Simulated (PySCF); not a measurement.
# C8H14OSi: what the fields show

```xyz
24

C     3.7203    0.9606    0.5566
C     2.4010    0.4926    0.1921
C     1.3045    0.1074   -0.1023
C    -0.0204   -0.3574   -0.4934
C    -0.0962   -0.3174   -2.0345
C    -0.1748   -1.8071   -0.1215
O    -1.2224   -2.3135    0.1729
C    -1.1499    0.4662    0.1443
C    -0.8563    0.7488    1.6169
Si   -2.8764   -0.3655    0.0086
H     4.1271    0.3421    1.3564
H     3.6683    1.9932    0.9011
H     4.3860    0.9091   -0.3048
H     0.6860   -0.9364   -2.4709
H    -1.0644   -0.6719   -2.3761
H     0.0461    0.7064   -2.3732
H     0.7535   -2.4055   -0.1696
H    -1.1786    1.4274   -0.3784
H    -1.6677    1.3273    2.0535
H     0.0699    1.3102    1.7385
H    -0.7658   -0.1816    2.1751
H    -3.7896    0.7937   -0.0682
H    -3.2336   -1.0968    1.2157
H    -3.0784   -1.1121   -1.2313
```

Geometry: GFN2-xTB.

Theory: PySCF, PBE0/pcSseg-1, SCF density, gas phase, non-relativistic.

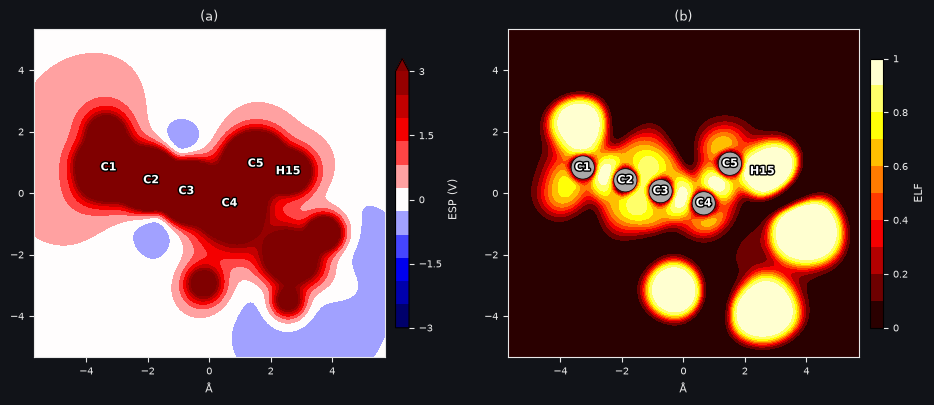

Figure 1. (a) electrostatic potential; (b) electron localisation function on the plane of atoms C4, C5 and H15. Grey discs cover the atomic cores in the ELF map.

What do the fields say about this system?

- Atoms in the plane: C and H.
- C–C (1.20 Å): the ELF peaks at about 0.85 between the atoms: a multiple bond.
- C–H (1.09 Å): the ELF climbs to about 1 towards the hydrogen, as it does in any bond to H (a covalent bond by its length).
- In this plane, outside the dense part of the molecule, the potential is most negative (−0.6 V) near C2.

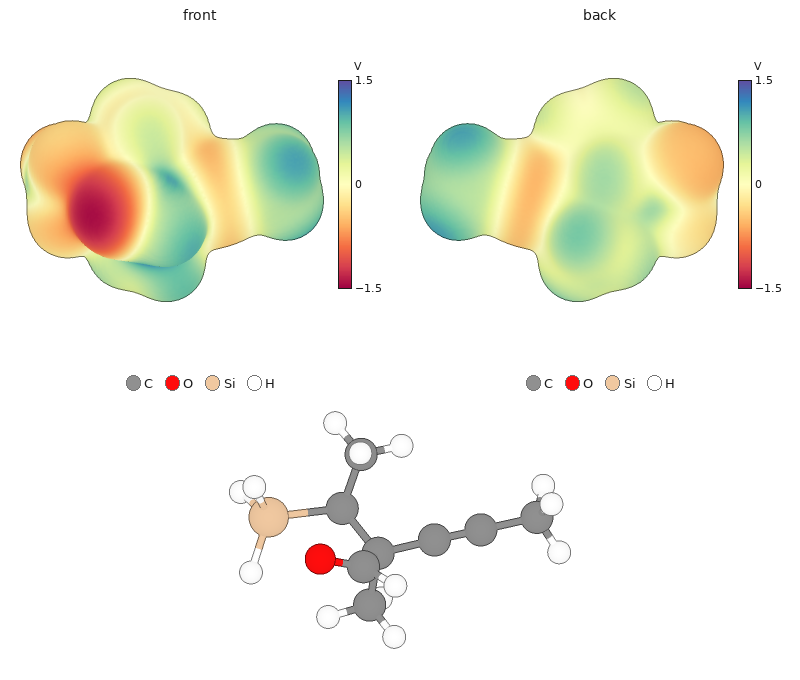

Figure 2. The electrostatic potential painted on the density surface at 0.002 e/bohr³, seen from the front and from behind; the colour scale runs from red (negative) to blue (positive). The bare structure is drawn below in the same view.

Where is the surface potential most negative and most positive?

The most negative region (about −1.4 V) lies over O7, the most positive (about +1.1 V) over C6, H11, H12 and H13. O7 is a likely acceptor of a hydrogen bond.

What dipole moment does the calculation give?

Its dipole moment is 3.95 D.

Time and hardware: the PBE0/pcSseg-1 NMR shielding run behind this (24 atoms in its input) took 89 s of wall time on one thread of Arm Neoverse V1, with a peak memory of 1.2 GiB. The host was shared with other jobs.
